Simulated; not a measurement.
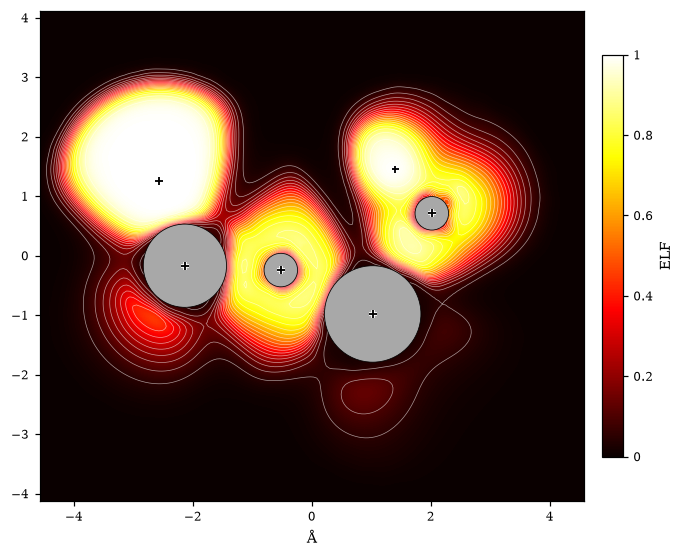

The ELF on a plane through atoms (crosses mark nuclei in the plane; grey discs cover the cores).

Level of theory: RKS PBE0-D4/def2-TZVPP.

Candidates:
A. H3OSi···F···H···H3Si
B. AlH7O4Si
C. H3OSi···HS···CH4

**Which system is this?**

Candidate B: AlH7O4Si on the plane of atoms O2, Al1 and O6, which holds Al, O, H and Si. Si–O (1.62 Å): the ELF peaks at about 0.85 between the atoms: a short, strongly polar bond. Al–O (1.71 Å): the ELF peaks at about 0.85 in the valence shell of O, 0.6 Å from its nucleus, and is about 0.45 at the midpoint.

Cost: 3 timed runs behind this (PBE0-D4/def2-TZVPP; inputs of 11 to 13 atoms) took 6.5 to 13 s of wall time each, on 4 to 8 threads of Intel Xeon at 2.5 GHz. The hosts were shared with other jobs. The program was a development build.
